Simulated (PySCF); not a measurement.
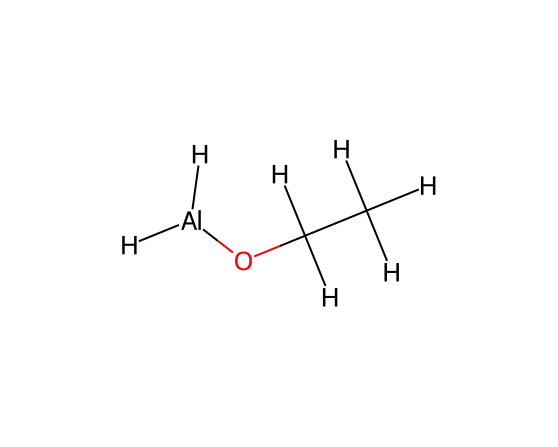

The drawing above gives the connectivity. Computed geometry: PBE0-D3(BJ)/def2-SVP optimisation. No frequency run is at hand to confirm it as a minimum.

What does the molecule look like in three dimensions?

The molecule is C₂H₇AlO. Its SMILES string is `CC[O][AlH2]`. The point group is C1. Coordination: 1 Al trigonal planar; 1 O bent; 2 C tetrahedral.

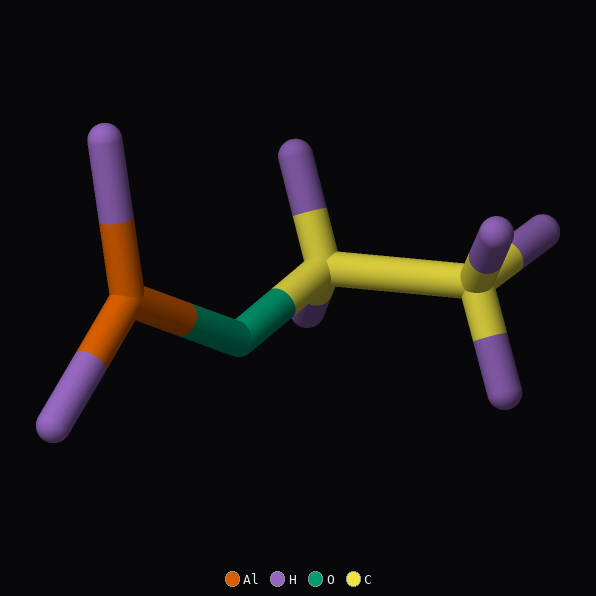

The PBE0-D3(BJ)/def2-SVP geometry optimisation behind this (11 atoms in its input) took 43 s on one thread of Arm Neoverse V2, with a peak memory of 0.37 GiB. The host was shared with other jobs, which can slow a run.
